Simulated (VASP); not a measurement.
Run report: CdTe, single-point calculation

The run: single-point calculation of CdTe (F-43m, 2 atoms in the cell). Method and program: DFT, plane waves, PAW, settings varied from a PBE run (VASP 6.6.1).

The structure was built on a prototype by a generator. The geometry comes from this level: r2SCAN (a point of a series of strains).

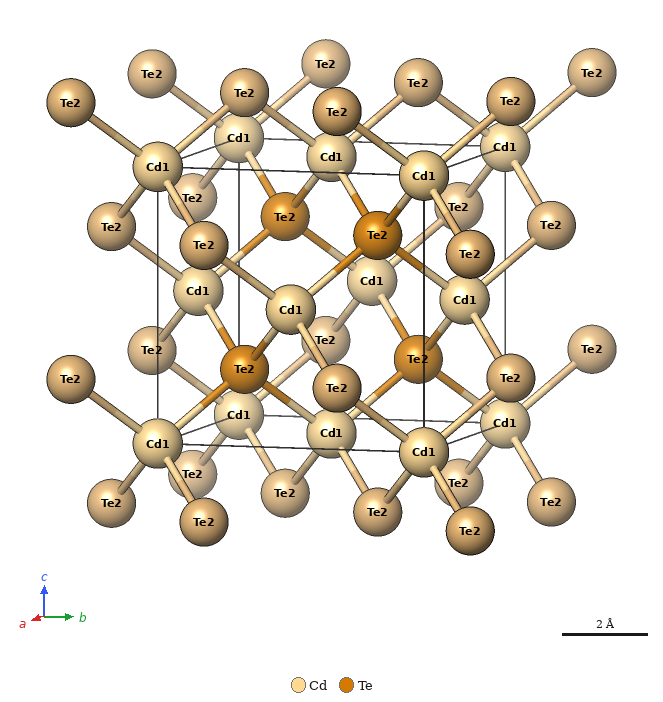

The structure (ball-and-stick view of the cell 4 times as large as that of the calculation, set on its symmetry axes, seen slightly off an axis; neighbours outside the cell are drawn fainter; atoms are numbered from 1 in the order of the input). Near neighbours in the crystal (not all of them lie inside the picture): Cd has 4 Te at 2.84 Å; Te has 4 Cd at 2.84 Å.

**INCAR**
```
ENCUT = 520.000000
SIGMA = 0.020000
EDIFF = 1.00e-07
GGA = PE
PREC = Accurate
IBRION = -1
ISIF = 2
ISMEAR = -1
NBANDS = 16
NSW = 0
LASPH = .TRUE.
LCHARG = .FALSE.
LWAVE = .FALSE.
LREAL = .FALSE.
ALGO = Conjugate
NELM = 50
```

**KPOINTS**
```
KPOINTS created by Atomic Simulation Environment
0
Gamma
6 6 6
0 0 0
```

**POSCAR**
```
Cd Te
 1.0000000000000000
    -0.0000000000000000    3.2799551161722134    3.2799551161722134
     3.2799551161722134    0.0000000000000000    3.2799551161722134
     3.2799551161722134    3.2799551161722134    0.0000000000000000
 Cd  Te
   1   1
Cartesian
  0.0000000000000000  0.0000000000000000 -0.0000000000000000
  1.6399775580861065  1.6399775580861065  1.6399775580861065
```

Run on 1 CPU thread, shared host.

Run as:
```bash
mpirun -np 1 vasp_std
```

**OSZICAR**
```
N       E                     dE             d eps       ncg     rms           ort
DAV:   1     0.993998466008E+02    0.99400E+02   -0.86982E+03   256   0.103E+03
DAV:   2    -0.150839201845E+01   -0.10091E+03   -0.96214E+02   256   0.235E+02
DAV:   3    -0.500163088141E+01   -0.34932E+01   -0.34883E+01   256   0.459E+01
DAV:   4    -0.503327542500E+01   -0.31645E-01   -0.31644E-01   256   0.377E+00
DAV:   5    -0.503334944574E+01   -0.74021E-04   -0.74021E-04   256   0.178E-01
SDA:   6    -0.446686615893E+01    0.56648E+00   -0.74021E-04   256   0.139E+01   0.000E+00
CGA:   7    -0.474536520034E+01   -0.27850E+00   -0.27849E+00   256   0.135E+00   0.329E-02
CGA:   8    -0.479129837454E+01   -0.45933E-01   -0.45946E-01   256   0.173E-01  -0.186E-04
CGA:   9    -0.479890141033E+01   -0.76030E-02   -0.75931E-02   256   0.223E-02   0.468E-04
CGA:  10    -0.479969931973E+01   -0.79791E-03   -0.80060E-03   256   0.355E-03  -0.226E-04
CGA:  11    -0.479979655679E+01   -0.97237E-04   -0.96857E-04   256   0.459E-04   0.139E-04
CGA:  12    -0.479981347425E+01   -0.16917E-04   -0.16872E-04   256   0.588E-05   0.448E-06
CGA:  13    -0.479981592066E+01   -0.24464E-05   -0.23427E-05   256   0.125E-05   0.777E-06
SDA:  14    -0.479981617017E+01   -0.24951E-06   -0.29590E-06   256   0.465E-06   0.713E-06
SDA:  15    -0.479981627188E+01   -0.10171E-06   -0.11051E-06   256   0.226E-06   0.289E-06
SDA:  16    -0.479981630653E+01   -0.34648E-07   -0.45751E-07   256   0.151E-06   0.176E-06
   1 F= -.47998163E+01 E0= -.47998163E+01  d E =-.771748E-09
```

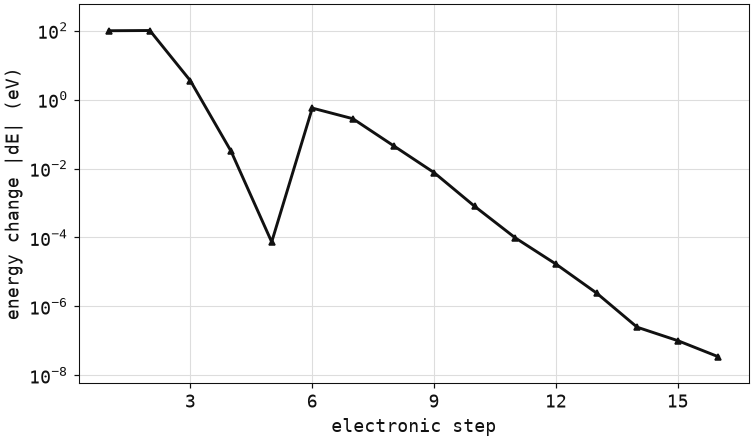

Convergence of the self-consistent field: energy change |dE| against the electronic step. It takes 16 electronic steps. The density is held fixed in the first few steps, and dE rises again when its update begins.

**Parts of OUTCAR**
```
k-points           NKPTS =     16   k-points in BZ     NKDIM =     16   number of bands    NBANDS=     16

   NELECT =      18.0000    total number of electrons

   dimension x,y,z NGX =    36 NGY =   36 NGZ =   36
   dimension x,y,z NGXF=    72 NGYF=   72 NGZF=   72

  energy-cutoff  :      520.00
  volume of cell :       70.57
      direct lattice vectors                 reciprocal lattice vectors
     0.000000000  3.279955116  3.279955116    -0.152441110  0.152441110  0.152441110
     3.279955116  0.000000000  3.279955116     0.152441110 -0.152441110  0.152441110
     3.279955116  3.279955116  0.000000000     0.152441110  0.152441110 -0.152441110

 k-points in reciprocal lattice and weights: KPOINTS created by Atomic Simulation Env
   0.00000000  0.00000000  0.00000000       0.005
   0.16666667  0.00000000  0.00000000       0.037
   0.33333333  0.00000000  0.00000000       0.037
   0.50000000  0.00000000  0.00000000       0.019
   0.16666667  0.16666667  0.00000000       0.028
   0.33333333  0.16666667  0.00000000       0.111
   0.50000000  0.16666667  0.00000000       0.111
  -0.33333333  0.16666667  0.00000000       0.111
  -0.16666667  0.16666667  0.00000000       0.056
   0.33333333  0.33333333  0.00000000       0.028
   0.50000000  0.33333333  0.00000000       0.111
  -0.33333333  0.33333333  0.00000000       0.056
   0.50000000  0.50000000  0.00000000       0.014
   0.50000000  0.33333333  0.16666667       0.111
  -0.33333333  0.33333333  0.16666667       0.111
  -0.33333333  0.50000000  0.16666667       0.056

 E-fermi :   2.3686

 k-point     1 :       0.0000    0.0000    0.0000
  band No.  band energies     occupation
      1      -8.9441      2.00000
      2      -6.1448      2.00000
      3      -6.1448      2.00000
      4      -6.1448      2.00000
      5      -5.9106      2.00000
      6      -5.9106      2.00000
      7       2.0272      2.00000
      8       2.0272      2.00000
      9       2.0272      2.00000
     10       2.6870      0.00000
     11       6.6500      0.00000
     12       6.6500      0.00000
     13       6.6500      0.00000
     14       9.4407      0.00000
     15      11.3191      0.00000
     16      11.3191      0.00000

 k-point     2 :       0.1667    0.0000    0.0000
  band No.  band energies     occupation
      1      -8.8527      2.00000
      2      -6.1281      2.00000
      3      -6.1281      2.00000
      4      -6.0649      2.00000
      5      -5.9116      2.00000
      6      -5.9116      2.00000
      7       0.3346      2.00000
      8       1.8159      2.00000
      9       1.8159      2.00000
     10       3.7960      0.00000
     11       6.7367      0.00000
     12       6.9719      0.00000
     13       6.9719      0.00000
     14      10.4275      0.00000
     15      10.4830      0.00000
     16      10.4830      0.00000

 k-point     3 :       0.3333    0.0000    0.0000
  band No.  band energies     occupation
      1      -8.6704      2.00000
      2      -6.0992      2.00000
      3      -6.0992      2.00000
      4      -5.9079      2.00000
      5      -5.9079      2.00000
      6      -5.8064      2.00000
      7      -1.4126      2.00000
      8       1.4597      2.00000
      9       1.4597      2.00000
     10       3.9085      0.00000
     11       7.2538      0.00000
     12       7.2539      0.00000
     13       8.1945      0.00000
     14      10.1007      0.00000
     15      10.8671      0.00000
     16      10.8671      0.00000

 k-point     4 :       0.5000    0.0000    0.0000
  band No.  band energies     occupation
      1      -8.5813      2.00000
      2      -6.0879      2.00000
      3      -6.0879      2.00000
      4      -5.9025      2.00000
      5      -5.9025      2.00000
      6      -5.5863      2.00000
      7      -2.1957      2.00000
      8       1.3043      2.00000
      9       1.3043      2.00000
     10       3.8081      0.00000
     11       7.2262      0.00000
     12       7.2262      0.00000
     13       9.0751      0.00000
     14      10.5501      0.00000
     15      12.2470      0.00000
     16      12.2470      0.00000

 k-point     5 :       0.1667    0.1667    0.0000
  band No.  band energies     occupation
      1      -8.8225      2.00000
      2      -6.1111      2.00000
      3      -6.1111      2.00000
      4      -6.0641      2.00000
      5      -5.9174      2.00000
      6      -5.9037      2.00000
      7       0.3129      2.00000
      8       1.4659      2.00000
      9       1.4659      2.00000
     10       4.4020      0.00000
     11       5.7901      0.00000
     12       7.5511      0.00000
     13       7.5511      0.00000
     14       9.2269      0.00000
     15      11.1337      0.00000
     16      11.5582      0.00000

 k-point     6 :       0.3333    0.1667    0.0000
  band No.  band energies     occupation
      1      -8.6717      2.00000
      2      -6.0882      2.00000
      3      -6.0785      2.00000
      4      -5.9520      2.00000
      5      -5.8984      2.00000
      6      -5.8322      2.00000
      7      -0.9958      2.00000
      8       0.9743      2.00000
      9       1.0830      2.00000
     10       4.8163      0.00000
     11       6.0827      0.00000
     12       7.7518      0.00000
     13       8.1037      0.00000
     14       9.8440      0.00000
     15      11.7159      0.00000
     16      11.7572      0.00000

 k-point     7 :       0.5000    0.1667    0.0000
  band No.  band energies     occupation
      1      -8.5543      2.00000
      2      -6.0748      2.00000
      3      -6.0646      2.00000
      4      -5.9242      2.00000
      5      -5.8998      2.00000
      6      -5.5622      2.00000
      7      -2.0038      2.00000
      8       0.4751      2.00000
      9       1.0048      2.00000
     10       4.7468      0.00000
     11       6.7427      0.00000
     12       7.9442      0.00000
     13       8.5519      0.00000
     14      10.7833      0.00000
     15      11.9580      0.00000
     16      12.3285      0.00000

 k-point     8 :      -0.3333    0.1667    0.0000
  band No.  band energies     occupation
      1      -8.5831      2.00000
      2      -6.0772      2.00000
      3      -6.0759      2.00000
      4      -5.9133      2.00000
      5      -5.9120      2.00000
      6      -5.6355      2.00000
      7      -1.7601      2.00000
      8       0.3510      2.00000
      9       1.2826      2.00000
     10       4.7863      0.00000
     11       6.9991      0.00000
     12       7.6483      0.00000
     13       8.3005      0.00000
     14      10.4731      0.00000
     15      11.1530      0.00000
     16      12.2991      0.00000

 k-point     9 :      -0.1667    0.1667    0.0000
  band No.  band energies     occupation
      1      -8.7314      2.00000
      2      -6.1091      2.00000
      3      -6.0959      2.00000
      4      -5.9469      2.00000
      5      -5.9189      2.00000
      6      -5.8864      2.00000
      7      -0.6086      2.00000
      8       0.8619      2.00000
      9       1.7023      2.00000
     10       4.5937      0.00000
     11       6.7199      0.00000
     12       7.1945      0.00000
     13       7.5224      0.00000
     14       9.7573      0.00000
     15      10.9481      0.00000
     16      11.7172      0.00000

 k-point    10 :       0.3333    0.3333    0.0000
  band No.  band energies     occupation
      1      -8.5841      2.00000
      2      -6.0382      2.00000
      3      -6.0382      2.00000
      4      -5.9870      2.00000
      5      -5.8899      2.00000
      6      -5.7241      2.00000
      7      -1.3398      2.00000
      8       0.6283      2.00000
      9       0.6283      2.00000
     10       4.7840      0.00000
     11       5.1900      0.00000
     12       9.2799      0.00000
     13       9.4285      0.00000
     14       9.4285      0.00000
     15      12.2185      0.00000
     16      13.8523      0.00000

 k-point    11 :       0.5000    0.3333    0.0000
  band No.  band energies     occupation
      1      -8.4990      2.00000
      2      -6.0355      2.00000
      3      -6.0194      2.00000
      4      -5.9675      2.00000
      5      -5.8907      2.00000
      6      -5.5006      2.00000
      7      -1.9156      2.00000
      8       0.0075      2.00000
      9       0.5025      2.00000
     10       4.8744      0.00000
     11       5.7295      0.00000
     12       8.9323      0.00000
     13       9.6303      0.00000
     14      10.9568      0.00000
     15      12.6091      0.00000
     16      13.3226      0.00000

 k-point    12 :      -0.3333    0.3333    0.0000
  band No.  band energies     occupation
      1      -8.4994      2.00000
      2      -6.0531      2.00000
      3      -6.0365      2.00000
      4      -5.9342      2.00000
      5      -5.9059      2.00000
      6      -5.4483      2.00000
      7      -1.9413      2.00000
      8      -0.4234      2.00000
      9       0.7923      2.00000
     10       5.0679      0.00000
     11       7.0731      0.00000
     12       8.8091      0.00000
     13       8.9461      0.00000
     14       9.4595      0.00000
     15      10.9840      0.00000
     16      14.1215      0.00000

 k-point    13 :       0.5000    0.5000    0.0000
  band No.  band energies     occupation
      1      -8.4709      2.00000
      2      -6.0002      2.00000
      3      -5.9988      2.00000
      4      -5.9988      2.00000
      5      -5.8829      2.00000
      6      -5.4587      2.00000
      7      -2.1086      2.00000
      8       0.2832      2.00000
      9       0.2832      2.00000
     10       4.6990      0.00000
     11       4.7118      0.00000
     12      10.6755      0.00000
     13      10.9723      0.00000
     14      10.9723      0.00000
     15      12.7734      0.00000
     16      13.4674      0.00000

 k-point    14 :       0.5000    0.3333    0.1667
  band No.  band energies     occupation
      1      -8.5554      2.00000
      2      -6.0591      2.00000
      3      -6.0517      2.00000
      4      -5.9459      2.00000
      5      -5.8990      2.00000
      6      -5.6126      2.00000
      7      -1.6184      2.00000
      8       0.0862      2.00000
      9       0.7984      2.00000
     10       5.4873      0.00000
     11       6.1963      0.00000
     12       7.3583      0.00000
     13       9.3275      0.00000
     14      10.1522      0.00000
     15      12.1905      0.00000
     16      13.2972      0.00000

 k-point    15 :      -0.3333    0.3333    0.1667
  band No.  band energies     occupation
      1      -8.4994      2.00000
      2      -6.0519      2.00000
      3      -6.0388      2.00000
      4      -5.9318      2.00000
      5      -5.9073      2.00000
      6      -5.4478      2.00000
      7      -1.9733      2.00000
      8      -0.2148      2.00000
      9       0.5346      2.00000
     10       5.6390      0.00000
     11       6.6863      0.00000
     12       7.7236      0.00000
     13       9.2865      0.00000
     14       9.8737      0.00000
     15      12.4088      0.00000
     16      13.0783      0.00000

 k-point    16 :      -0.3333    0.5000    0.1667
  band No.  band energies     occupation
      1      -8.4720      2.00000
      2      -6.0269      2.00000
      3      -6.0252      2.00000
      4      -5.9524      2.00000
      5      -5.8986      2.00000
      6      -5.4050      2.00000
      7      -2.0214      2.00000
      8      -0.0510      2.00000
      9       0.0493      2.00000
     10       5.6703      0.00000
     11       5.8499      0.00000
     12       8.6416      0.00000
     13       8.9483      0.00000
     14      11.4200      0.00000
     15      12.9455      0.00000
     16      13.2715      0.00000

  Total        0.4952518      0.4952518      0.4952518      0.0000000      0.0000000     -0.0000000
  in kB       11.2435373     11.2435373     11.2435373      0.0000000      0.0000000     -0.0000000
  external PRESSURE =      11.2435373 kB  Pullay stress =       0.0000000 kB

 POSITION                                       TOTAL-FORCE (eV/Angst)
 -----------------------------------------------------------------------------------
      0.00000      0.00000      0.00000         0.000000      0.000000      0.000000
      1.63998      1.63998      1.63998        -0.000000     -0.000000     -0.000000
 -----------------------------------------------------------------------------------
    total drift:                               -0.000000     -0.000000     -0.000000

  FREE ENERGIE OF THE ION-ELECTRON SYSTEM (eV)
  ---------------------------------------------------
  free  energy   TOTEN  =        -4.7998163065 eV

  energy  without entropy=       -4.7998163058  energy(sigma->0) =       -4.79981631
```

**Results in brief**

```json
{"quantity": "outcome", "value": "converged"}
{"quantity": "space group (tolerance 0.01 Å)", "value": "F-43m (216)"}
{"quantity": "electrons treated", "value": "18"}
{"quantity": "free energy", "value": "−4.7998 eV"}
{"quantity": "Fermi energy", "value": "2.369 eV"}
{"quantity": "band gap", "value": "0.66 eV"}
{"quantity": "pressure", "value": "1.12 GPa"}
{"quantity": "largest force (length of the vector)", "value": "under 0.001 eV/Å"}
{"quantity": "wall time", "value": "20 s"}
{"quantity": "peak memory", "value": "0.22 GiB"}
```

**Notes**

Settings chosen away from the usual ones: ALGO = Conjugate; NELM = 50.

Hardware: one MPI rank of Intel Xeon Platinum 8488C. The machine was shared with other jobs.
